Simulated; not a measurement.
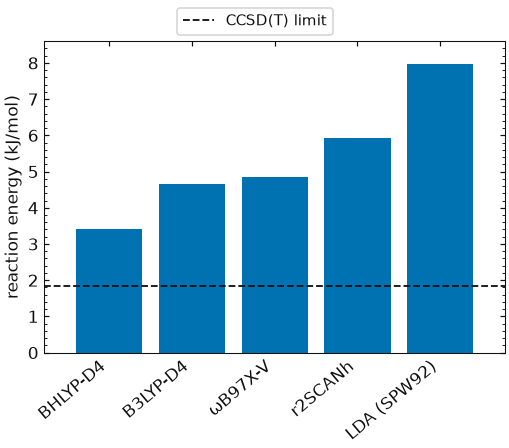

Electronic reaction energy of SiH₄SeO₃ (O[Si](O)(O)[SeH]) + CH₆SSi ([SiH3]CS) → CH₆SSeSi (SC[SiH2][SeH]) + SiH₄O₃ (O[SiH](O)O) (SMILES in brackets) at several levels (functionals in def2-TZVPP unless a basis is named), isolated molecules at PBE0-D4 triple-zeta geometries, minima by their frequencies, no zero-point or thermal terms. The line is frozen-core CCSD(T) at the basis limit (MP2 extrapolated from triple and quadruple zeta, plus CCSD(T) less MP2 in a smaller set). No dispersion term is added to r2SCANh.

> What range do the values span, the line included?

From 1.8 kJ/mol (CCSD(T) limit) to 8.0 kJ/mol (LDA (SPW92)).

> Which level comes closest to the line (CCSD(T) limit), and which misses most?

Closest BHLYP-D4 (3.4 kJ/mol), against 1.8 kJ/mol; farthest LDA (SPW92) (8.0 kJ/mol).

Note: no scalar relativity up to krypton; outer-core shells are correlated without core-valence functions, which makes the correlated values less sure; one conformer of each flexible molecule.
